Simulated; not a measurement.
## ZrC: single-point calculation

System: ZrC (2 atoms in the cell).
Method: DFT PBE, scalar-relativistic, plane waves, PAW, no spin polarisation.

It belongs to a series of runs on one base structure; here: the base's level on the hybrids' mesh. Figures and captions count atoms from 1; the log counts them from 0 in places.

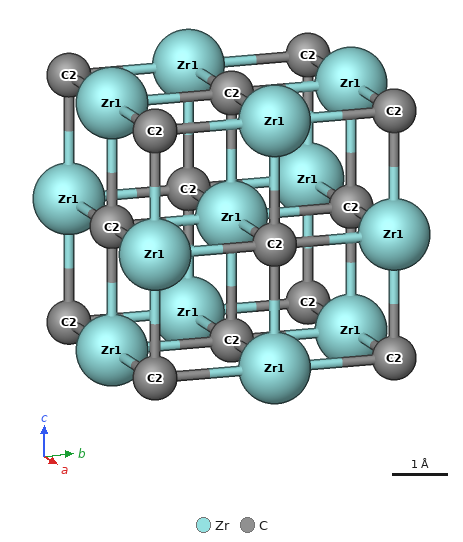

**Figure 1.** The structure (ball-and-stick view of the cell 4 times as large as that of the calculation, set on its symmetry axes, seen slightly off an axis; atoms are numbered from 1 in the order of the input). An atom can appear more than once, as a periodic image.

### Input file
```yaml
crystal:
  lattice:
    - [0.0, 2.3502127467, 2.3502127467]
    - [2.3502127467, 0.0, 2.3502127467]
    - [2.3502127467, 2.3502127467, 0.0]
  atoms:
    - { symbol: Zr, position: [0.5, 0.5, 0.5] }
    - { symbol: C, position: [0.0, 0.0, 0.0] }
basis:
  ecutwfc: 420
  ecutrho_ratio: 4
kpoints:
  mp_grid: { grid: [6, 6, 6] }
hamiltonian:
  xc: pbe
scf:
  occupations: { method: gaussian, width: 0.05 }
output:
  forces: true
  stress: true
  eigenvalues: true
  populations: true
  write_density: true
  write_potential: true
  elf: true
  volumetric_format: npy
```

Hardware: 4 threads of Arm Neoverse V1, 24 GiB of memory available, shared host.

Command:
```bash
dft run input.yaml --threads 4 --pin off --max-ram 8192MiB --backend cpu --events-out ev --progress --plain --runs-dir out
```

### Log
```
Engine: dft, aarch64-unknown-linux-gnu
Pseudopotentials: kind: paw
Pseudopotential: Zr, paw, valence charge 12, recommended cutoff 420 eV (normal), Zr.paw
Pseudopotential: C, paw, valence charge 4, recommended cutoff 420 eV (normal), C.paw
Functional definition: PBE
  parameter kappa = 0.804
  parameter beta = 0.06672455060314922
  exchange = pbe_x(kappa = kappa, mu = beta*pi^2/3)
  correlation = pbe_c(beta = beta)
Crystal: 2 atoms, lattice volume = 25.963 Å³
Basis set: ecut = 420 eV, 531 PW (Γ), exchange–correlation on 48×48×48 points (8 copies of the dense FFT grid, shifted against one another)
Bands: 12, of which v1, the nominal top of the filled ones, is band 8 counted from 1 (7 counted from 0)
Symmetry: 48 space group operations
Space group: Fm-3m (ITA 225), of the structure as read, at distance tolerance 3.0e-5 Å
k-points: 16 of 216
Non-local potential: Zr, projectors of the file, l = 0: 3, l = 1: 2, l = 2: 2, l = 3: 2
Non-local potential: C, projectors of the file, l = 0: 2, l = 1: 2, l = 2: 1
PAW form: soft (Blöchl's): semilocal exchange-correlation on the pseudo side does not see the compensation charge
PAW one-centre angular grid: Zr, 590 points (default); XC on 64 Gauss nodes
PAW one-centre angular grid: C, 110 points (default); XC on 64 Gauss nodes
Initial density: superposition of atomic densities (neutral atoms: chi_scale 0, normalization atom), corrected by the library's trained network
Initial wavefunctions: pseudopotential atomic-orbital guess
Functional: x = pbe(κ = 0.804, μ = 0.2195149727645171), c = pbe(β = 0.06672455060314922)
SCF iter   1: F=—  HF=-4436.486633 eV  |F-HF|=—  |Δ(HF+E_count)|=         —  Δρ=2.11e-3  dr2=1.48e-3  ethr=1.77e-3  ⟨swp⟩=5.0  Hψ=968  notcnv=0
preconditioner: auto → none  [insulator: Δε(μ)=0.296 eV  Ē_g=18.011 eV  σ=0.050 eV  W_gap=1.00  n_scr=8 (ndim 8)  ℏωp=27.3 eV  f_vac=0.000  D(μ)=0.00/eV (n_scr^D=0)  ε∞_Penn≈3.3]
SCF iter   2: F=—  HF=-4436.485950 eV  |F-HF|=—  |Δ(HF+E_count)|=   6.83e-4  Δρ=6.91e-4  dr2=1.16e-4  ethr=9.27e-6  ⟨swp⟩=2.2  Hψ=388  notcnv=0
SCF iter   3: F=—  HF=-4436.485946 eV  |F-HF|=—  |Δ(HF+E_count)|=   4.31e-6  Δρ=1.50e-4  dr2=2.29e-6  ethr=7.26e-7  ⟨swp⟩=2.1  Hψ=245  notcnv=0
SCF iter   4: F=—  HF=-4436.485948 eV  |F-HF|=—  |Δ(HF+E_count)|=   2.17e-6  Δρ=3.54e-5  dr2=9.35e-8  ethr=1.43e-8  ⟨swp⟩=2.1  Hψ=316  notcnv=0
iter 5 did not close the SCF: its close was put off for the readings that it lacked (scf_convergence_deferred on its scf_iter line)
SCF iter   5: F=-4436.485948 eV  HF=-4436.485948 eV  |F-HF|=2.96e-10  |Δ(HF+E_count)|=   9.78e-8  Δρ=7.26e-6  dr2=6.10e-9  ethr=5.84e-10  ⟨swp⟩=2.8  Hψ=325  notcnv=0
SCF iter   6: F=-4436.485948 eV  HF=-4436.485948 eV  |F-HF|=1.82e-11  |Δ(HF+E_count)|=   1.52e-9  Δρ=4.82e-7  dr2=3.42e-11  ethr=3.81e-11  ⟨swp⟩=4.9  Hψ=982  notcnv=0
SCF 1 converged in 6 iterations: F = -4436.485948 eV  dr2 = 3.42e-11
  greatest PAW one-centre occupation: 0.996 electrons in one spin orbital (limit 2), on the Zr atom at site 0 (counted from 0), in its partial waves of l = 0
SCF converged after 6 iterations
Free energy (F): -4436.485948 eV
Harris-Foulkes:  -4436.485948 eV  (|F-HF|=1.82e-11)
Internal energy: -4436.485948 eV  (E = F + TS)
E sigma→0 (E₀):  -4436.485948 eV
Entropy (-TS):   -0.000000 eV (-0.000 meV/atom)
Fermi energy:    14.786133 eV
--- Per-component energies (eV) ---
  E_band       = -48.715047
  E_kinetic    = 422.656510
  E_local      = -594.808118  (includes V_loc(G=0)·N_el)
  E_nonlocal   = 104.382748
  E_hartree    = 178.649567
  E_xc         = -211.460642
  E_vxc        = -252.812782  (∫ρ·V_xc dr)
  E_paw        = -3052.014639  (= ΣΔE_a)
  E_vpaw       = -85.432675  (= ΣTr[D̂ρ^β])
  E_aug_tail   = 0.000033  (compensation charges beyond the density's cutoff)
  E_ewald      = -1283.891407
  E_smearing   = -0.000000  (= −TS)
  E_closure    = 0.000000  (closes the sum)
  Σ components = -4436.485948   (vs F -4436.485948, Δ=0.00e0)
--- Forces (eV/Å), atoms counted from 1 ---
  atom   1  Zr     0.00000000    -0.00000000     0.00000000
  atom   2  C     -0.00000000    -0.00000000    -0.00000000
  max |Σ_I F_I| component: 2.66e-29 eV/Å
--- Stress (GPa, compression-positive) ---
        1.263691       0.000000      -0.000000
       -0.000000       1.263691      -0.000000
        0.000000       0.000000       1.263691
  P = ⅓ Tr σ = 1.2637 GPa (12.637 kbar)
--- Band table (eV; the first three rows and the last of 16) ---
  k-point 0: bands = ["-33.2378", "-10.9503", "-10.9503", "-10.9503", "3.5652", "15.8122", "15.8122", "15.8122", "15.9575", "15.9575", "15.9575", "17.6757"]
  k-point 1: bands = ["-33.2126", "-11.1766", "-10.9702", "-10.9702", "4.1682", "13.4470", "13.9814", "13.9814", "16.7255", "16.7255", "17.1578", "20.0121"]
  k-point 2: bands = ["-33.1618", "-11.6020", "-11.0096", "-11.0096", "5.5904", "10.9364", "12.4645", "12.4645", "18.2669", "18.2669", "18.3571", "23.2036"]
  k-point 15: bands = ["-33.1026", "-11.5727", "-11.3488", "-11.2509", "5.2264", "12.6082", "12.6111", "12.7976", "16.7161", "19.4602", "20.5306", "21.1353"]
--- Löwdin populations: 2 sites ---
  site symbol       q [e]
     0     Zr     11.2248
     1      C      4.7325
  spilling = 0.002666 (of n_electrons = 16.000000)
```

### File populations.tsv
```
# site	symbol	l	j	q
# orbitals = lowdin
# n_electrons = 16.000000
# spilling = 0.002666
0	Zr	0_4S	-	1.927031
0	Zr	0_5S	-	0.458408
0	Zr	1_4P	-	5.979209
0	Zr	2_4D	-	2.860183
1	C	0_2S	-	1.341618
1	C	1_2P	-	3.390902
```

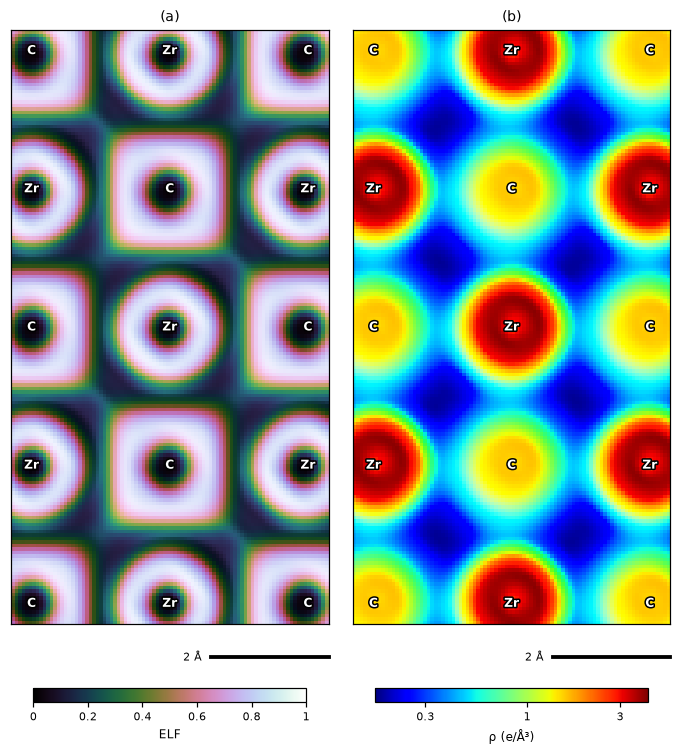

**Figure 2.** (a) ELF; (b) valence charge density (pseudo) on the (001) plane of the conventional cell. The section cuts through Zr and C sites. Zr–C (2.35 Å): the density is about 0.45 e/Å³ at the midpoint; the ELF is about 0.25 at the midpoint; a polar contact without a shared pair, in a metal. Away from the nuclei the density in this plane falls to 0.17 e/Å³ at its lowest. The strong features right at Zr lie inside the PAW spheres (semicore, d or f shells) and say nothing about bonding. In a PAW calculation such maps are meaningful between the atoms, not at the nuclei.

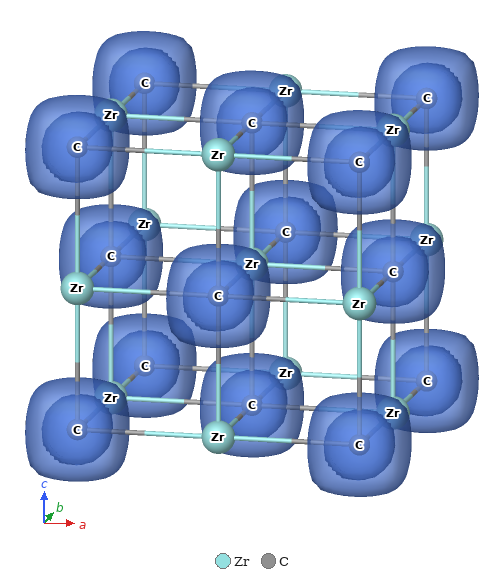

**Figure 3.** Isosurface of the electron localisation function at 0.75 (blue), seen slightly off an axis. Only the valence region is drawn (cores and ρ < 0.01 e/Å³ removed). Sticks mark near contacts. The outline is the cell set on symmetry axes. Profiles from the grid: Zr–C (2.35 Å): the ELF is about 0.25 at the midpoint; a polar contact without a shared pair, in a metal.

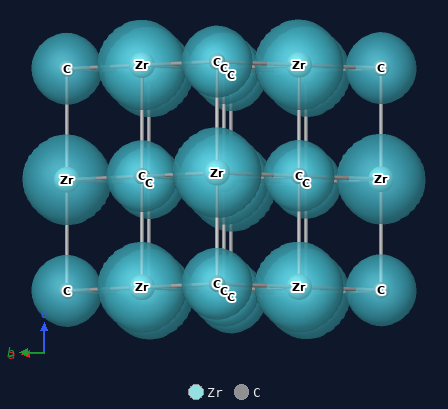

**Figure 4.** Isosurface of the valence charge density (pseudo) at 0.8 e/Å³ (cyan), seen at an oblique angle. Sticks mark near contacts. The outline is the cell set on symmetry axes. At this value the density breaks into separate islands; it holds about 60 % of the electrons treated as valence (semicore included). It is pinched off along the Zr–C (2.35 Å) contacts. On the grid the lowest density along these lines, outside the cores, is 0.44 e/Å³ (Zr–C, 2.35 Å).

### Results in brief

| quantity | value |
| --- | --- |
| outcome | converged |
| space group (tolerance 0.01 Å) | Fm-3m (225) |
| electrons treated | 16 |
| free energy | −4436.4859 eV |
| Fermi energy | 14.786 eV |
| gap on the k-point mesh | none (metallic) |
| pressure | 1.26 GPa |
| largest force (length of the vector) | under 0.001 eV/Å |
| peak memory | 0.28 GiB |

Time and hardware: the PBE single point behind this (2 atoms in its input) took 0.38 s on 4 threads of Arm Neoverse V1. The machine was shared with other jobs. The program was a development build.
